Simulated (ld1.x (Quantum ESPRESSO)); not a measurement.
Pseudopotential generation, with input and output: Pt

Platinum (Pt, Z = 78), core [Xe] 4f14, reference valence 5d9 6s0.5 6p0 (an ion of charge +0.5), valence charge 10. Level asked for: ultrasoft potential, revPBE, fully relativistic, made with ld1.x (Quantum ESPRESSO) 7.5.

**The input**
```
 &input
   title='Pt', zed=78., rel=2, dft='REVPBE', iswitch=3,
   config='[Xe] 4f14 5d9 5f-2 6s0.5 6p0', rel_dist='average',
   nld=7, rlderiv=3.30, eminld=-3.0, emaxld=5.0, deld=0.02
 /
 &inputp
   pseudotype=3, tm=.true., lloc=-1, rcloc=2.90,
   nlcc=.true., new_core_ps=.true.,
   which_augfun='PSQ', rmatch_augfun_nc=.true.,
   file_pseudopw='Pt.UPF', file_wfcaegen='ae.wfc', file_wfcncgen='nc.wfc', file_beta='beta', file_chi='chi', file_wfcusgen='us.wfc'
 /
8
6S  1  0   0.50   0.00  2.50  2.70  0.0
6S  1  0   0.00  -0.35  2.50  2.70  0.0
6P  2  1   0.00   0.00  2.20  3.05  0.0
6P  2  1   0.00   1.05  2.20  3.05  0.0
5D  3  2   9.00   0.00  2.35  2.60  0.0
5D  3  2   0.00   0.70  2.35  2.60  0.0
5F  4  3  -2.00   0.25  2.30  2.95  0.0
5F  4  3  -2.00   1.80  2.30  2.95  0.0
 &test
   configts(1)='5d9 6s0.5 6p0'
 /
```

Run as:
```bash
ld1.x < Pt.in > Pt.out
```

**Log**
```
     Program LD1 v.7.5
     --------------------------- All-electron run ----------------------------

     Pt
     dirac relativistic calculation

     atomic number is 78.00
     dft =REVPBE   lsd =0 sic =0 latt =0  beta=0.20 tr2=1.0E-14
     Exchange-correlation= REVPBE
                           (   1   4   4   4   0   0   0)
     mesh =1277 r(mesh) =  98.81913 a.u. xmin = -7.00 dx = 0.01250
     1 Ry =  13.60569312 eV, c = 137.03599908

     n l j   nl                  e(Ry)          e(Ha)          e(eV)
     Spin orbit split results
     1 0 0.5 1S 1( 2.00)     -5756.4434     -2878.2217    -78320.4022
     2 0 0.5 2S 1( 2.00)     -1010.6786      -505.3393    -13750.9832
     2 1 0.5 2P 1( 2.00)      -968.4834      -484.2417    -13176.8881
     2 1 1.5 2P 1( 4.00)      -841.3937      -420.6968    -11447.7441
     3 0 0.5 3S 1( 2.00)      -237.5949      -118.7974     -3232.6427
     3 1 0.5 3P 1( 2.00)      -218.6994      -109.3497     -2975.5575
     3 1 1.5 3P 1( 4.00)      -190.7608       -95.3804     -2595.4324
     4 0 0.5 4S 1( 2.00)       -51.2795       -25.6398      -697.6938
     4 1 0.5 4P 1( 2.00)       -43.2689       -21.6344      -588.7029
     4 1 1.5 4P 1( 4.00)       -36.6168       -18.3084      -498.1965
     3 2 1.5 3D 1( 4.00)      -159.3874       -79.6937     -2168.5755
     3 2 2.5 3D 1( 6.00)      -153.3669       -76.6835     -2086.6631
     5 0 0.5 5S 1( 2.00)        -7.7481        -3.8741      -105.4186
     5 1 0.5 5P 1( 2.00)        -5.2003        -2.6002       -70.7542
     5 1 1.5 5P 1( 4.00)        -4.1067        -2.0534       -55.8749
     4 2 1.5 4D 1( 4.00)       -23.5204       -11.7602      -320.0110
     4 2 2.5 4D 1( 6.00)       -22.2835       -11.1417      -303.1822
     4 3 2.5 4F 1( 6.00)        -5.5585        -2.7792       -75.6267
     4 3 3.5 4F 1( 8.00)        -5.3047        -2.6523       -72.1735
     5 2 1.5 5D 1( 3.60)        -0.7972        -0.3986       -10.8463
     5 2 2.5 5D 1( 5.40)        -0.6981        -0.3490        -9.4980
     6 0 0.5 6S 1( 0.50)        -0.6653        -0.3327        -9.0523
     6 1 0.5 6P 1( 0.00)        -0.2984        -0.1492        -4.0598
     6 1 1.5 6P 1( 0.00)        -0.2471        -0.1236        -3.3622
     Averaged results
     1 0     1S 1( 2.00)     -5756.4434     -2878.2217    -78320.4022
     2 0     2S 1( 2.00)     -1010.6786      -505.3393    -13750.9832
     2 1     2P 1( 6.00)      -883.7569      -441.8785    -12024.1254
     3 0     3S 1( 2.00)      -237.5949      -118.7974     -3232.6427
     3 1     3P 1( 6.00)      -200.0737      -100.0368     -2722.1408
     4 0     4S 1( 2.00)       -51.2795       -25.6398      -697.6938
     4 1     4P 1( 6.00)       -38.8341       -19.4171      -528.3653
     3 2     3D 1(10.00)      -155.7751       -77.8875     -2119.4281
     5 0     5S 1( 2.00)        -7.7481        -3.8741      -105.4186
     5 1     5P 1( 6.00)        -4.4713        -2.2356       -60.8346
     4 2     4D 1(10.00)       -22.7782       -11.3891      -309.9137
     4 3     4F 1(14.00)        -5.4134        -2.7067       -73.6534
     5 2     5D 1( 9.00)        -0.7377        -0.3689       -10.0373
     6 0     6S 1( 0.50)        -0.6653        -0.3327        -9.0523
     6 1     6P 1( 0.00)        -0.2642        -0.1321        -3.5947

     final scf error:  2.0E-15 reached in  33 iterations

     Etot =  -36894.023671 Ry,  -18447.011836 Ha, -501968.764146 eV

     Ekin =   42228.745470 Ry,   21114.372735 Ha,  574551.351837 eV
     Encl =  -92762.903740 Ry,  -46381.451870 Ha,-1262103.601485 eV
     Eh   =   14355.164480 Ry,    7177.582240 Ha,  195311.962647 eV
     Exc  =    -715.029882 Ry,    -357.514941 Ha,   -9728.477145 eV

     normalization and overlap integrals

     s(1S/1S) =  1.000000  <r> =   0.0171  <r2> =    0.0004  r(max) =   0.0106
     s(2S/2S) =  1.000000  <r> =   0.0717  <r2> =    0.0061  r(max) =   0.0612
     s(2P/2P) =  1.000000  <r> =   0.0591  <r2> =    0.0044  r(max) =   0.0459
     s(2P/2P) =  1.000000  <r> =   0.0675  <r2> =    0.0055  r(max) =   0.0526
     s(3S/3S) =  1.000000  <r> =   0.1865  <r2> =    0.0399  r(max) =   0.1726
     s(3P/3P) =  1.000000  <r> =   0.1768  <r2> =    0.0365  r(max) =   0.1622
     s(3P/3P) =  1.000000  <r> =   0.1923  <r2> =    0.0429  r(max) =   0.1770
     s(4S/4S) =  1.000000  <r> =   0.4149  <r2> =    0.1945  r(max) =   0.3890
     s(4P/4P) =  1.000000  <r> =   0.4179  <r2> =    0.1989  r(max) =   0.3890
     s(4P/4P) =  1.000000  <r> =   0.4517  <r2> =    0.2321  r(max) =   0.4193
     s(3D/3D) =  1.000000  <r> =   0.1676  <r2> =    0.0330  r(max) =   0.1378
     s(3D/3D) =  1.000000  <r> =   0.1723  <r2> =    0.0347  r(max) =   0.1413
     s(5S/5S) =  1.000000  <r> =   0.9539  <r2> =    1.0218  r(max) =   0.8657
     s(5P/5P) =  1.000000  <r> =   1.0359  <r2> =    1.2144  r(max) =   0.9215
     s(5P/5P) =  1.000000  <r> =   1.1364  <r2> =    1.4637  r(max) =   1.0058
     s(4D/4D) =  1.000000  <r> =   0.4617  <r2> =    0.2467  r(max) =   0.4141
     s(4D/4D) =  1.000000  <r> =   0.4729  <r2> =    0.2586  r(max) =   0.4246
     s(4F/4F) =  1.000000  <r> =   0.5126  <r2> =    0.3203  r(max) =   0.3842
     s(4F/4F) =  1.000000  <r> =   0.5199  <r2> =    0.3297  r(max) =   0.3890
     s(5D/5D) =  1.000000  <r> =   1.6251  <r2> =    3.1717  r(max) =   1.2439
     s(5D/5D) =  1.000000  <r> =   1.7045  <r2> =    3.5094  r(max) =   1.2754
     s(6S/6S) =  1.000000  <r> =   2.8154  <r2> =    9.0743  r(max) =   2.3532
     s(6P/6P) =  1.000000  <r> =   3.8743  <r2> =   17.5147  r(max) =   3.0216
     s(6P/6P) =  1.000000  <r> =   4.3761  <r2> =   22.2450  r(max) =   3.4670

     ------------------------ End of All-electron run ------------------------

     --------------------- Generating US pseudopotential ---------------------

      Generating local potential from pseudized AE potential:
      Matching radius rcloc =   2.9000

      Local pseudo, rcloc= 2.910 Estimated cut-off energy=     2.87 Ry

      Computing core charge for nlcc:

       r > 1.08 : true rho core
      Core charge pseudized with two Bessel functions
      Integrated core pseudo-charge :  18.94

     Fully relativistic calculation: |psi|^2

     Wfc 6S LC norm =  0.99993807 SC norm =  0.00006067 missing  0.00000126

     Wfc 6P LC norm =  0.99996997 SC norm =  0.00002991 missing  0.00000012

     Wfc 6P LC norm =  0.99997736 SC norm =  0.00001985 missing  0.00000279

     Wfc 5D LC norm =  0.99980004 SC norm =  0.00019994 missing  0.00000002

     Wfc 5D LC norm =  0.99981676 SC norm =  0.00018274 missing  0.00000051
      Wfc-us  6S rcutus= 2.700  Estimated cut-off energy=     6.41 Ry
      Wfc-us  6S rcutus= 2.700  Estimated cut-off energy=     7.02 Ry
      Wfc-us  6P rcutus= 3.060  Estimated cut-off energy=     8.01 Ry
      Wfc-us  6P rcutus= 3.060  Estimated cut-off energy=     7.82 Ry
      Wfc-us  6P rcutus= 3.060  Estimated cut-off energy=    11.91 Ry
      Wfc-us  6P rcutus= 3.060  Estimated cut-off energy=    10.60 Ry
      Wfc-us  5D rcutus= 2.568  Estimated cut-off energy=    18.09 Ry
      Wfc-us  5D rcutus= 2.568  Estimated cut-off energy=    17.99 Ry
      Wfc-us  5D rcutus= 2.568  Estimated cut-off energy=    32.64 Ry
      Wfc-us  5D rcutus= 2.568  Estimated cut-off energy=    32.31 Ry
      Wfc-us  5F rcutus= 2.984  Estimated cut-off energy=    15.95 Ry
      Wfc-us  5F rcutus= 2.984  Estimated cut-off energy=    15.95 Ry
           3        1278        1277   98.819126424468294

 %%%%%%%%%%%%%%%%%%%%%%%%%%%%%%%%%%%%%%%%%%%%%%%%%%%%%%%%%%%%%%%%%%%%%%%%%%%%%%
     Error in routine compute_chi (1):
     n is too large
 %%%%%%%%%%%%%%%%%%%%%%%%%%%%%%%%%%%%%%%%%%%%%%%%%%%%%%%%%%%%%%%%%%%%%%%%%%%%%%

     stopping ...
```

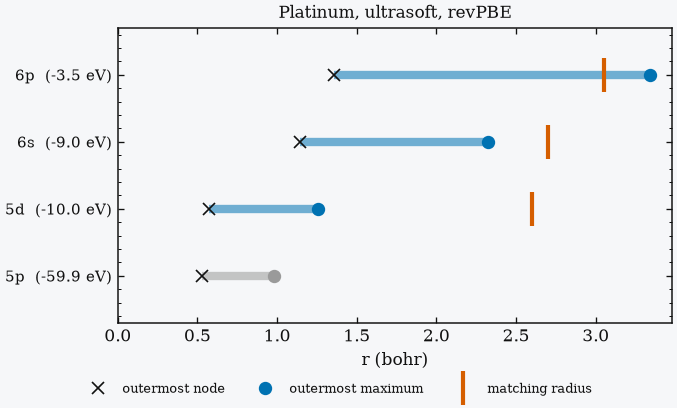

Outer shells of the all-electron reference atom: each bar runs from the outermost node (or the nucleus) to the outermost maximum of u(r); the tick is the radius chosen for the pseudo-wave. Shells without a tick have no pseudo-wave of their own. Levels, nodes and maxima are from ld1.x, scalar-relativistic.

- Radii against the shells: 5d: 2.60 bohr, outside the maximum; 6s: 2.70 bohr, outside the maximum; 6p: 3.05 bohr, between node and maximum.

**What the run reported**

```tsv
quantity	value
outcome	ended with an error
hardware	1 CPU thread, shared host
```

**What went wrong**

The generator stopped with the message “compute_chi: n is too large”. In words: the routine that builds χ = (ε − T − V_loc)φ ran off the radial mesh.

Timing: the run behind this lasted 0.17 s of wall time on one thread (processor not recorded).
